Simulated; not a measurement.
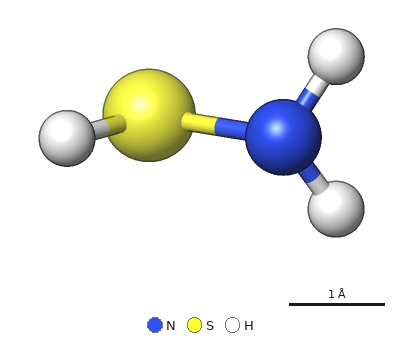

Starting structure of NH₃S (coarse preliminary run). A ball-and-stick model, seen from a free direction.

The start comes from a force field.

Computed with RKS PBE-D4/def2-SVP.

Input file:
```yaml
crystal:
  periodic: [false, false, false]
  atoms:
    - {symbol: N, position_ang: [-0.162760, -0.507400, -0.231700]}
    - {symbol: S, position_ang: [0.168270, 0.954370, 0.610330]}
    - {symbol: H, position_ang: [0.015040, -1.300690, 0.375430]}
    - {symbol: H, position_ang: [-1.135990, -0.524720, -0.519210]}
    - {symbol: H, position_ang: [1.115440, 1.378440, -0.234860]}
basis:
  gaussian: {orbitals: def2-SVP}
hamiltonian: {xc: pbe, dispersion: d4}
relax: {f_tol: 0.03, max_steps: 200}
```

Launched with:
```bash
dft run in.yaml --threads 2 --pin off --events-out ev --progress --plain --max-ram 32768MiB --backend cpu
```

**Where does the relaxation end?**

Over 4 geometry steps the energy falls by 2.75 kJ/mol. The largest force component goes from 0.58 to 0.0051 eV/Å. H5 moves most after the best rigid fit: 0.055 Å. Largest moves by element: H 0.055 Å, N 0.022 Å, S 0.004 Å. Among the contacts that change: S2–H5 1.338 → 1.370 Å, N1–S2 1.719 → 1.741 Å, N1–H3 1.015 → 1.028 Å.

The structure at the end:

```xyz
5

N    -0.1633   -0.5244   -0.2453
S     0.1713    0.9555    0.6088
H     0.0024   -1.3190    0.3853
H    -1.1547   -0.5373   -0.5157
H     1.1443    1.4253   -0.2331
```

After the run, drawn alike:

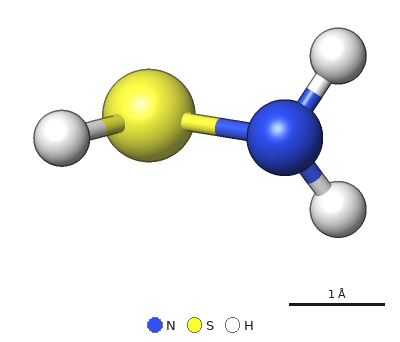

Timing: the run behind this (5 atoms in its input) needed 2.2 s of wall time on 2 threads of AMD EPYC 7R13. The host was shared, so the time is rough. The program was a development build.
